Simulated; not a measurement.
# GaN (honeycomb monolayer): band gap by G0W0 on PBE

How far does one-shot GW move the PBE gap of GaN (honeycomb monolayer)?

Method: PBE, then G0W0 on it, plane waves, PAW.

## 1. The starting structure

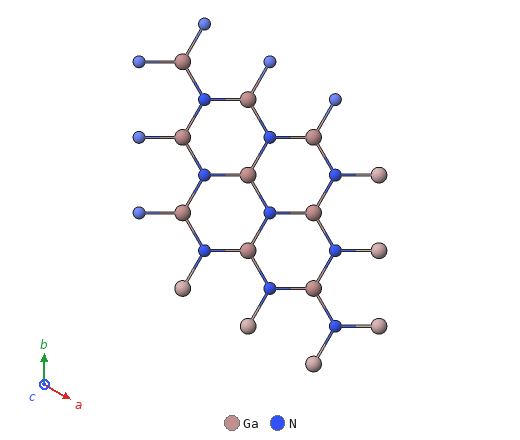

The starting structure, seen from above (gallium pink, nitrogen blue). 3×3×1 cells are drawn. Some periodic images of atoms are drawn too.

The cell holds 2 atoms: 1 Ga and 1 N. Its edges and angles: a = 3.207 Å, b = 3.207 Å, c = 23.200 Å, α = 90.0°, β = 90.0°, γ = 120.0°. Vacuum lies along c.

The structure was relaxed with PBE-D3(BJ). The runs that relaxed it are not among those shown. The Coulomb interaction is cut off across the vacuum.

## 2. Bands along the symmetry lines

Levels along a band path and on the mesh show where this functional puts the band edges.

This step: DFT, PBE, plane waves, PAW; PAW set soft_1.

Contents of input.yaml:

```yaml
crystal:
  lattice:
    - [3.2065914218, 0.0, 0.0]
    - [-1.6032957109, 2.7769896309, 0.0]
    - [0.0, 0.0, 23.2]
  atoms:
    - { symbol: Ga, position: [0.3333333333, 0.6666666667, 0.5] }
    - { symbol: "N", position: [0.6666666667, 0.3333333333, 0.5] }
  periodic: [true, true, false]
kpoints:
  mp_grid: { grid: [9, 9, 1] }
  band_path:
    path:
      - [0, 0, 0]
      - [0.5, 0, 0]
      - [0.3333333333333, 0.3333333333333, 0]
      - [0, 0, 0]
    npoints: 10
hamiltonian:
  xc: pbe
  pseudopotentials: { kind: paw, paw: { folder: soft_1 } }
scf:
  occupations: { method: fermi_dirac, width: 0.02 }
  n_extra_bands: 4
output:
  eigenvalues: true
  write_density: true
  write_potential: true
  elf: true
  volumetric_format: npy
```

The run is started by

```bash
$ dft run input.yaml --threads 4 --pin off --max-ram 17510MiB --backend cpu --events-out ev --progress --plain --runs-dir out
```

Numbers of over 12 decimals in the logs are rounded to 6 here.

What it wrote:

```text
scf.n_extra_bands = 4 over 9 filled bands (N_el = 18.0): the run solves 13 bands
Engine: dft, aarch64-unknown-linux-gnu
Pseudopotentials: kind: paw
Pseudopotential: Ga, paw, valence charge 13, recommended cutoff 420 eV (normal), soft_1/Ga.paw
Pseudopotential: N, paw, valence charge 5, recommended cutoff 420 eV (normal), soft_1/N.paw
Functional definition: PBE
  parameter kappa = 0.804
  parameter beta = 0.066725
  exchange = pbe_x(kappa = kappa, mu = beta*pi^2/3)
  correlation = pbe_c(beta = beta)
Crystal: 2 atoms, lattice volume = 206.588 Å³
Basis set: ecut = 420 eV, 4085 PW (Γ)
Bands: 13, of which v1, the nominal top of the filled ones, is band 9 counted from 1 (8 counted from 0)
Symmetry: 12 space group operations
Space group: P-6m2 (ITA 187), of the structure as read, at distance tolerance 5.9e-5 Å
k-points: 12 of 81 (time reversal used)
Non-local potential: Ga, projectors of the file, l = 0: 2, l = 1: 2, l = 2: 3, l = 3: 1
Non-local potential: N, projectors of the file, l = 0: 2, l = 1: 2, l = 2: 1
PAW form: soft (Blöchl's): semilocal exchange-correlation on the pseudo side does not see the compensation charge
PAW one-centre angular grid: Ga, 590 points (default); XC on 64 Gauss nodes
PAW one-centre angular grid: N, 110 points (default); XC on 64 Gauss nodes
Initial density: superposition of atomic densities (neutral atoms: chi_scale 0, normalization atom)
Initial wavefunctions: pseudopotential atomic-orbital guess
Functional: x = pbe(κ = 0.804, μ = 0.219515), c = pbe(β = 0.066725)
SCF iter   1: F=—  HF=-4170.036304 eV  |F-HF|=—  |Δ(HF+E_count)|=         —  Δρ=6.18e-2  dr2=1.02e1  ethr=3.10e-3  ⟨swp⟩=8.3  Hψ=1279  notcnv=0
preconditioner: auto → none  [insulator: Δε(μ)=4.347 eV  Ē_g=16.962 eV  σ=0.020 eV  W_gap=1.00  n_scr=12 (ndim 8)  ℏωp=11.0 eV  f_vac=0.785  D(μ)=0.00/eV (n_scr^D=0)  ε∞_Penn≈1.4]
SCF iter   2: F=—  HF=-4168.235744 eV  |F-HF|=—  |Δ(HF+E_count)|=    1.80e0  Δρ=4.73e-2  dr2=4.02e0  ethr=3.10e-3  ⟨swp⟩=4.2  Hψ=526  notcnv=0
SCF iter   3: F=—  HF=-4167.226125 eV  |F-HF|=—  |Δ(HF+E_count)|=    1.01e0  Δρ=9.69e-3  dr2=1.15e-1  ethr=3.10e-3  ⟨swp⟩=3.0  Hψ=454  notcnv=0
SCF iter   4: F=—  HF=-4167.228035 eV  |F-HF|=—  |Δ(HF+E_count)|=   1.91e-3  Δρ=3.92e-3  dr2=2.84e-2  ethr=6.42e-4  ⟨swp⟩=4.3  Hψ=416  notcnv=0
SCF iter   5: F=—  HF=-4167.213113 eV  |F-HF|=—  |Δ(HF+E_count)|=   1.49e-2  Δρ=1.33e-3  dr2=5.19e-3  ethr=1.58e-4  ⟨swp⟩=3.1  Hψ=366  notcnv=0
SCF iter   6: F=—  HF=-4167.211721 eV  |F-HF|=—  |Δ(HF+E_count)|=   1.39e-3  Δρ=6.66e-4  dr2=1.08e-3  ethr=2.89e-5  ⟨swp⟩=3.2  Hψ=274  notcnv=0
SCF iter   7: F=—  HF=-4167.211431 eV  |F-HF|=—  |Δ(HF+E_count)|=   2.90e-4  Δρ=1.37e-4  dr2=3.87e-5  ethr=5.99e-6  ⟨swp⟩=3.5  Hψ=349  notcnv=0
SCF iter   8: F=—  HF=-4167.211408 eV  |F-HF|=—  |Δ(HF+E_count)|=   2.29e-5  Δρ=1.72e-5  dr2=3.73e-7  ethr=2.15e-7  ⟨swp⟩=3.4  Hψ=309  notcnv=0
SCF iter   9: F=-4167.211408 eV  HF=-4167.211408 eV  |F-HF|=3.77e-8  |Δ(HF+E_count)|=   1.64e-7  Δρ=4.74e-6  dr2=4.20e-8  ethr=5.56e-10  ⟨swp⟩=6.2  Hψ=875  notcnv=0
SCF 1 converged in 9 iterations: F = -4167.211408 eV  dr2 = 4.20e-8
  greatest PAW one-centre occupation: 0.996 electrons in one spin orbital (limit 2), on the Ga atom at site 0 (counted from 0), in its partial waves of l = 2
NSCF: frozen V_eff on 31 k-points
WARN: The output density's exchange-correlation potential varies sharply where the density is thin. Do not read a vacuum level from v_tot or v_xc, or from such a field of the output density. On a cell that repeats whose density bears no net charge and no dipole along the vacuum's axis use v_es (v_loc + v_h of the components); under efield.dipole_correction with no amplitude use v_es + v_field, which holds any externa [...]
SCF converged after 9 iterations
Free energy (F): -4167.211408 eV
Harris-Foulkes:  -4167.211408 eV  (|F-HF|=3.77e-8)
Internal energy: -4167.211408 eV  (E = F + TS)
E sigma→0 (E₀):  -4167.211408 eV
Fermi energy:    -4.192019 eV
--- Per-component energies (eV) ---
  E_band       = -269.224779
  E_kinetic    = 238.440777
  E_local      = -18844.437116  (includes V_loc(G=0)·N_el)
  E_nonlocal   = -55.978670
  E_hartree    = 9477.067404
  E_xc         = -121.274076
  E_vxc        = -129.315216  (∫ρ·V_xc dr)
  E_paw        = -2122.313540  (= ΣΔE_a)
  E_vpaw       = -432.066885  (= ΣTr[D̂ρ^β])
  E_aug_tail   = 0.000673  (compensation charges beyond the density's cutoff)
  E_ewald      = 7261.283140
  E_smearing   = -0.000000  (= −TS)
  E_closure    = 0.000000  (closes the sum)
  Σ components = -4167.211408   (vs F -4167.211408, Δ=0.00e0)
--- Band table (eV; the first three rows and the last of 12) ---
  k-point 0: bands = [... 5 lower, -17.7452, -7.8756, -5.5781, -5.5781, -3.1057, -0.5216 (-0.5253°), -0.1329, 0.6283]
  k-point 1: bands = [... 5 lower, -17.6784, -7.6812, -6.5837, -5.8239, -2.3939, -0.3555 (-0.3580°), 0.1728, 0.8225]
  k-point 2: bands = [... 5 lower, -17.4604, -8.3486, -7.1358, -6.3935, -1.3502, 0.0024 (0.0020°), 0.9465, 1.3664]
  k-point 11: bands = [... 5 lower, -16.2070, -10.8450, -9.5479, -5.2922, -0.2078, 2.1296, 3.5938, 4.0741]
  ° read free of the cell's end (the report's vacuum.weakly_bound_levels)
```

The job ended after 1.8 s (4 threads of Arm Neoverse V2, shared host; peak memory 0.4 GiB; 6.3 s of CPU time).

This step gave:

| Quantity | Value |
| --- | --- |
| filled bands | 9 |
| gap | 2.186 eV |
| valence top at | K |
| conduction bottom at | Γ |
| least direct gap | 2.472 eV |
| cell height | 23.2 Å |
| thickness between outer atoms | 0 Å |
| ionisation potential (top face) | 5.292 eV |
| electron affinity (top face) | 3.106 eV |

Over mesh and path the gap is 2.186 eV, from k = (0.333, 0.333, 0.000) to k = Γ. The least direct gap found is 2.472 eV, at k = Γ. The program's warnings for this run: xc potential rough in thin density.

Electronic bands along the path, in eV, zero at the top of the highest nominally filled band:

```tsv
point	band 6	band 7	band 8	band 9	band 10	band 11	band 12	band 13
Γ	-12.45	-2.58	-0.29	-0.29	2.19	4.77	5.16	5.92
M	-11.28	-6.08	-2.08	-0.34	4.78	5.27	8.27	9.25
K	-10.91	-5.55	-4.26	0.00	5.08	7.42	8.89	9.37
Γ	-12.45	-2.58	-0.29	-0.29	2.19	4.77	5.16	5.92
```

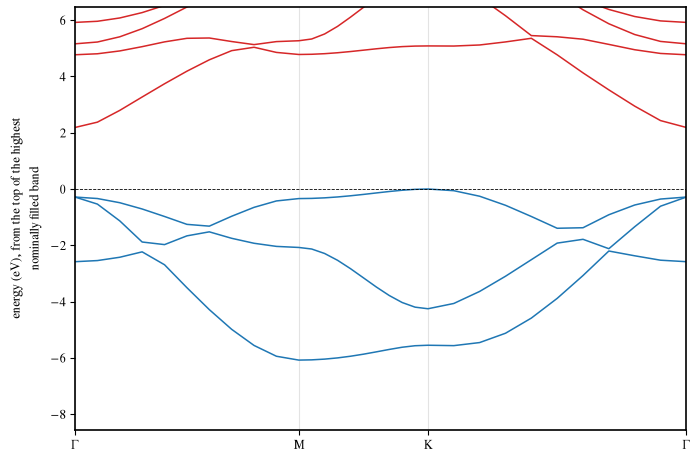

Electronic bands along the path; lines of filled and empty bands in two colours.

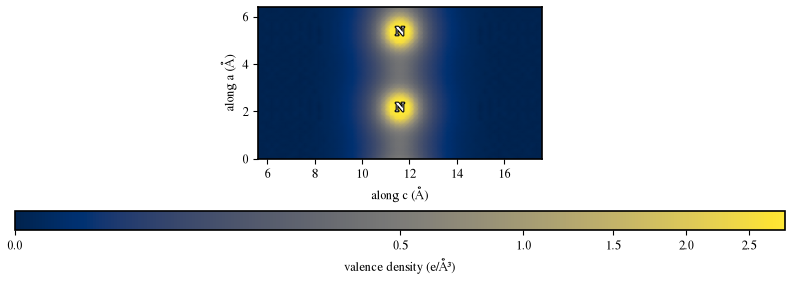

Valence density in the ca plane at fractional y = 0.333, with atoms of N within 0.2 Å of it. It is the smooth field of the valence electrons, not physical close to the nuclei. The colour scale is stretched toward low values. The far vacuum is left out of the map.

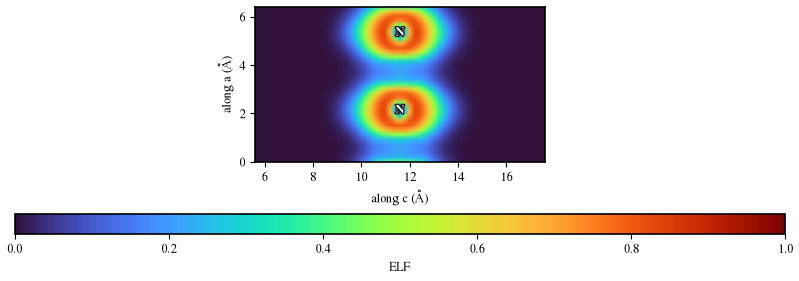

ELF in the ca plane at fractional y = 0.333, with atoms of N within 0.2 Å of it. It is the smooth field of the valence electrons, not physical close to the nuclei. The far vacuum is left out of the map.

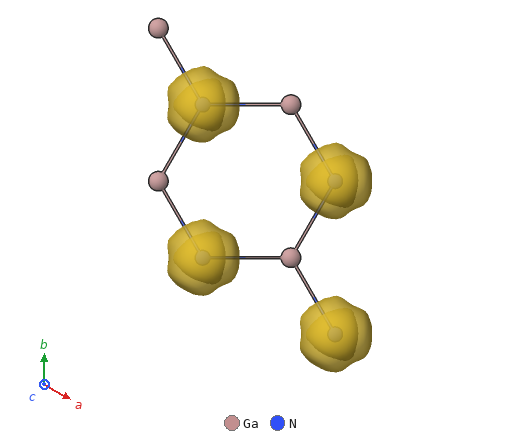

Surface of ELF = 0.75. 2×2×1 cells are drawn.

## 3. The quasiparticle correction

G0W0 replaces the xc potential by a self-energy built once from the orbitals of the start. Levels are corrected in the window of bands that the input names, at points of the mesh.

This step: G0W0 on PBE, plane waves, PAW; PAW set soft_1.

input.yaml, the sections that differ from step 2:

```yaml
kpoints:
  mp_grid: { grid: [6, 6, 1] }
scf:
  occupations: { method: fixed }
  convergence: { dr2_threshold: 1.0e-10 }
gw:
  n_empty_bands: 245
  ecut_chi: 65.0
  qp_bands: [v2, c2]
  qp_kpoints: band_edges
  screening: { model: contour_deformation }
# crystal, hamiltonian: as in step 2
# output: removed
```

What it wrote:

```text
[...]
Crystal: 2 atoms, lattice volume = 206.588 Å³
Basis set: ecut = 420 eV, 4085 PW (Γ)
Bands: 13, of which v1, the nominal top of the filled ones, is band 9 counted from 1 (8 counted from 0)
Symmetry: 12 space group operations
[...]
k-points: 7 of 36 (time reversal used)
[...]
SCF iter   1: F=—  HF=-4170.036658 eV  |F-HF|=—  |Δ(HF+E_count)|=         —  Δρ=6.18e-2  dr2=1.02e1  ethr=3.10e-3  ⟨swp⟩=6.1  Hψ=542  notcnv=0  defer=14
[...]
SCF iter  11: F=-4167.207584 eV  HF=-4167.207584 eV  |F-HF|=6.00e-11  |Δ(HF+E_count)|=  7.42e-10  Δρ=2.09e-7  dr2=7.77e-11  ethr=1.00e-12  ⟨swp⟩=9.0  Hψ=626  notcnv=0
SCF 1 converged in 11 iterations: F = -4167.207584 eV  dr2 = 7.77e-11
[...]
NSCF: frozen V_eff on 7 k-points
G₀W₀ screening: q 1/7
[... further progress lines ...]
SCF converged after 11 iterations
Free energy (F): -4167.207584 eV
[...]
Internal energy: -4167.207584 eV  (E = F + TS)
E sigma→0 (E₀):  -4167.207584 eV
Fermi energy:    -5.287048 eV
[...]
--- Band table (eV; the first three rows and the last of 7) ---
  k-point 0: bands = [... 5 lower, -17.7423, -7.8718, -5.5716, -5.5716, -3.1024, -0.5201 (-0.5238°), -0.1319, 0.6289]
  k-point 1: bands = [... 5 lower, -17.5875, -7.4429, -7.4367, -6.0818, -1.8606, -0.1747 (-0.1761°), 0.5206, 1.0561]
  k-point 2: bands = [... 5 lower, -17.0615, -10.0521, -6.9670, -6.3722, -0.4696, 0.0059, 1.8253, 2.2726]
  k-point 6: bands = [... 5 lower, -16.2023, -10.8404, -9.5425, -5.2870, -0.2061, 2.1340, 3.5956, 4.0779]
  ° read free of the cell's end (the report's vacuum.weakly_bound_levels)
--- G₀W₀: contour deformation, 6 samples at zero and on the imaginary axis and 3 off it, 36 q-points, 245 empty bands' worth ---
  eigenvalues of the whole cell's RPA ε∞ on this k-mesh (on a slab, of 1 + 4πα/V) = 1.1017, 1.8314, 1.8314; static W/v taken at q = 0 is 0.707615
  gw.qp_kpoints: band_edges: 7 of 7 stored k-points solved, in 1 pass; an edge of the gap read off the rows below is read off those points alone
  `?` marks the rows in doubt; gw_qp.tsv's column doubts and the gw_qp event give each row's grounds
    ik  band        ε_KS         Σx   Σc(E_QP)       V_xc       Z   E_QP_lin       E_QP  E_QP is
     0     8     -5.5716   -24.4921     2.9801   -20.6688  0.7523    -6.4352    -6.4148  root
     0     9     -5.5716   -24.4921     2.9801   -20.6688  0.7523    -6.4352    -6.4148  root
     0    10     -3.1024    -8.5962    -2.8082   -12.4582  0.8033    -2.0179    -2.0486  root
     0    11     -0.5201    -2.1763    -1.3745    -4.0969  0.8656     0.0291     0.0260  root
     1     8     -7.4367   -23.2496     3.1584   -19.1080  0.7373    -8.4545    -8.4199  root
     1     9     -6.0818   -23.7879     3.0714   -19.8436  0.7484    -6.9776    -6.9546  root
     1    10     -1.8606    -7.9888    -2.6612   -11.6827  0.8003    -0.7969    -0.8279  root
     1    11     -0.1747    -3.1231    -1.7179    -5.5505  0.8458     0.5426     0.5347  root
     2     8     -6.9670   -22.6319     3.2578   -18.4752  0.7400    -7.8922    -7.8659  root
     2     9     -6.3722   -19.1472     3.1779   -14.9297  0.7290    -7.4524    -7.4117  root
     2    10     -0.4696    -7.7432    -3.2258   -12.1067  0.7907     0.7116     0.6681  root
     2    11      0.0059    -5.8368    -2.9098    -9.7644  0.7903     1.0565     1.0238  root
     3     8     -7.3636   -22.0912     3.3408   -17.8521  0.7363    -8.2891    -8.2619  root
     3     9     -5.6278   -20.4818     3.1514   -16.4098  0.7328    -6.5767    -6.5485  root
     3    10     -0.5097    -5.2783    -3.1908    -9.3604  0.7966     0.4054     0.3816  root
     3    11     -0.0202    -9.1555    -3.6387   -14.0518  0.7843     1.2933     1.2374  root
     4     8     -7.2092   -22.3245     3.2390   -18.1450  0.7381    -8.1802    -8.1496  root
     4     9     -6.6835   -18.7452     3.2293   -14.4402  0.7260    -7.8056    -7.7593  root
     4    10     -0.5209    -6.7730    -2.8674   -10.6783  0.7962     0.5519     0.5170  root
     4    11      0.1198    -5.3251    -2.6206    -8.9371  0.7988     1.1408     1.1112  root
     5     8     -8.2949   -21.2707     3.4750   -16.8234  0.7245    -9.3052    -9.2672  root
     5     9     -5.6766   -20.2897     3.1248   -16.2312  0.7331    -6.6396    -6.6103  root
     5    10     -0.2267    -5.6156    -3.2398    -9.8199  0.7897     0.7670     0.7377  root
     5    11      0.9468    -8.4488    -3.6581   -13.3892  0.7668     2.2938     2.2292  root
     6     8     -9.5425   -20.1224     3.8321   -15.2756  0.6998   -10.6085   -10.5571  root
     6     9     -5.2870   -21.1011     3.1310   -17.1124  0.7339    -6.1680    -6.1447  root
     6    10     -0.2061    -5.2417    -3.4734    -9.6645  0.7885     0.7716     0.7434  root
     6    11      2.1340    -9.4711    -4.3544   -15.2785  0.7390     3.7297     3.5870  root ?
```

Run time: 30 s. Hardware: 4 threads; peak memory 1.5 GiB; 1.9 min of CPU time.

This step gave:

```yaml
bands_summed: 254
plane_waves_in_the_screening_matrix: 235
q_points_in_the_mesh: 36
g0w0_gap_over_the_corrected_points: 4.096 eV
k_of_the_valence_top: 0.3333, 0.3333, 0
k_of_the_conduction_bottom: 0, 0, 0
starting_gap_on_the_mesh: 2.185 eV
z_at_the_valence_top: 0.7339
z_at_the_conduction_bottom: 0.8033
least_direct_g0w0_gap_over_the_corrected_points: 4.366 eV
```

Over all 7 irreducible mesh points the G0W0 gap is 4.096 eV, from k = (0.333, 0.333, 0.000) to k = Γ. The PBE gap of this run on the mesh is 2.185 eV. The two states that bound the G0W0 gap lie that far apart at the start, so the correction of the gap is 4.096 − 2.185 = +1.911 eV. The start of this run differs from the step before in mesh (9×9×1 and 6×6×1). The program marks 1 of the 28 corrected levels as in doubt (energies apart), neither edge state among them.

Labels follow the order of the start: v1 is the top filled band, c1 the lowest empty one; levels that stay degenerate share a row, the window can cut a multiplet, doubted levels are not marked in this list, bands outside the window were not corrected, and the list may be a part of the corrected levels. The levels before and after the correction (eV, zero at the valence-band top of each column):

```tsv
	conduction bottom	valence top
Kohn-Sham	2.18	0.00
G0W0	4.10	0.00
```

```tsv
	level	occupation	energy (eV)
Kohn-Sham	Γ v2-v1	2	-0.285
Kohn-Sham	Γ c1	0	2.185
Kohn-Sham	Γ c2	0	4.767
Kohn-Sham	(0.333 0.333 0) v2	2	-4.255
Kohn-Sham	(0.333 0.333 0) v1	2	0.000
Kohn-Sham	(0.333 0.333 0) c1	0	5.081
Kohn-Sham	(0.333 0.333 0) c2	0	7.421
G0W0	Γ v2-v1	2	-0.270
G0W0	Γ c1	0	4.096
G0W0	Γ c2	0	6.171
G0W0	(0.333 0.333 0) v2	2	-4.412
G0W0	(0.333 0.333 0) v1	2	0.000
G0W0	(0.333 0.333 0) c1	0	6.888
G0W0	(0.333 0.333 0) c2	0	9.732
```

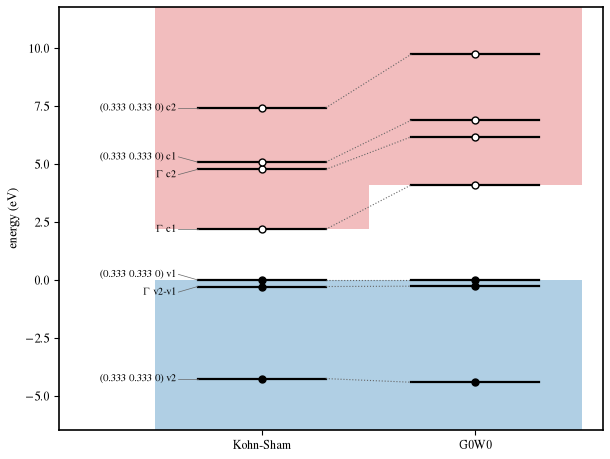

Levels before and after the correction. Shaded: valence and conduction bands. Filled marks are occupied levels, open marks empty ones.

The parts of the quasiparticle energy for the two states that bound the G0W0 gap, in eV on the run's own scale (QP = start + Σx + Σc − Vxc, with Σc at the quasiparticle energy):

```tsv
edge	k	band	start	Σx	Σc	Vxc	Z	QP
valence top	(0.333, 0.333, 0.000)	9	−5.287	−21.101	3.131	−17.112	0.734	−6.145
conduction bottom	Γ	10	−3.102	−8.596	−2.808	−12.458	0.803	−2.049
```

(Continued in part 2 of 2.)

[Paths, hosts, dates, memory and timing lines, banners, echoed tables and standing remarks are left out of the program output.]

[Logs are printed without paths, hosts, clocks, repeated set-up lines and the standing remarks that a program may print on its own settings, such as how far it seeks lower states.]

[Runs of the session that timed out or met a known fault of the program may be left out.]

[Cells called generated may have been cut or substituted from an entry of the Crystallography Open Database or the Materials Project.]

[Hosts, paths, dates, database ids (printed as entryN), source tags and the programs' standing remarks are cut or masked in the printed files.]
